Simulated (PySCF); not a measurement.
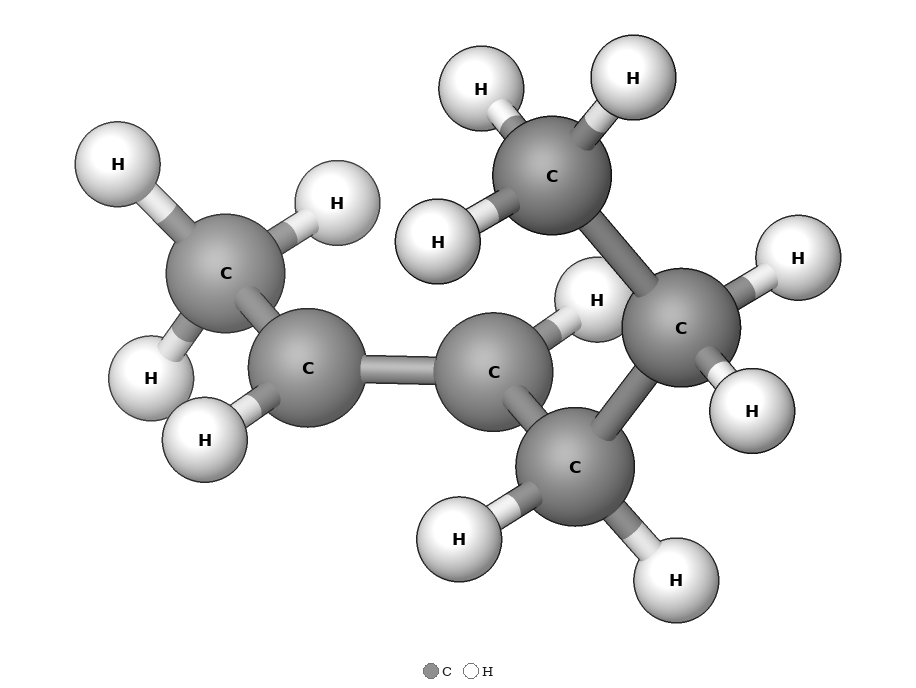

The geometry was computed by an optimisation with PBE0-D3(BJ)/def2-SVP. No frequency run is at hand to confirm it as a minimum. Level of theory: CAM-B3LYP/def2-SVPD in dimethylsulfoxide (IEF-PCM) (PySCF 2.14.0). Excitations: vertical, linear response.

What does the calculation give?

The species is C6H12 (`C/C=C/CCC`).
- dipole moment: 0.04 D
- HOMO energy (Kohn–Sham orbital): −8.21 eV
- LUMO energy (Kohn–Sham orbital): 1.55 eV
- HOMO–LUMO gap: 9.75 eV
- mean static polarisability: 103.1 bohr³
- lowest vertical singlet excitation: 6.93 eV
- its oscillator strength: 0.367

Cost: the TDDFT CAM-B3LYP/def2-SVPD run behind this (18 atoms in its input) took 32 s on one thread of Intel Xeon Platinum 8488C, with a peak memory of 1.1 GiB. The host was shared with other jobs, which can slow a run.
